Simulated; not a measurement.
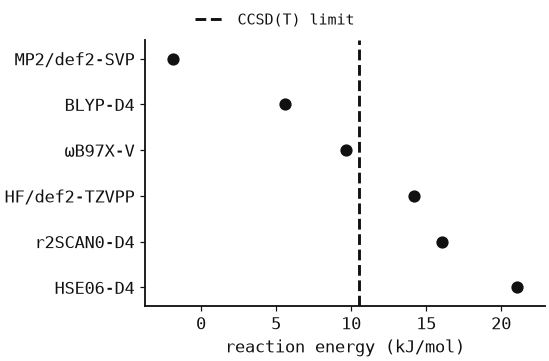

Electronic reaction energy of MgH₂S ([MgH][SH]) + H₂O (O) → MgH₂O ([OH][MgH]) + H₂S (S) (SMILES in brackets) at several levels (functionals in def2-TZVPP unless a basis is named), isolated molecules at PBE0-D4 triple-zeta geometries, minima by their frequencies, no zero-point or thermal terms. The line is frozen-core CCSD(T) at the basis limit (MP2 extrapolated from triple and quadruple zeta, plus CCSD(T) less MP2 in a smaller set). The distance of MP2/def2-SVP to the limit includes basis error.

Question: What do zero-point energy and temperature add?

Answer: Zero-point change −7.4 kJ/mol; at 298.15 K and 1 bar the CCSD(T) limit plus thermal terms gives an enthalpy of reaction of 4.3 and a free energy of 3.1 kJ/mol (harmonic PBE0-D4 modes, ideal gas).

Question: What range do the values span, the line included?

Answer: From −1.9 kJ/mol (MP2/def2-SVP) to 21.1 kJ/mol (HSE06-D4).

Note: outer-core shells are correlated without core-valence functions, which makes the correlated values less sure.
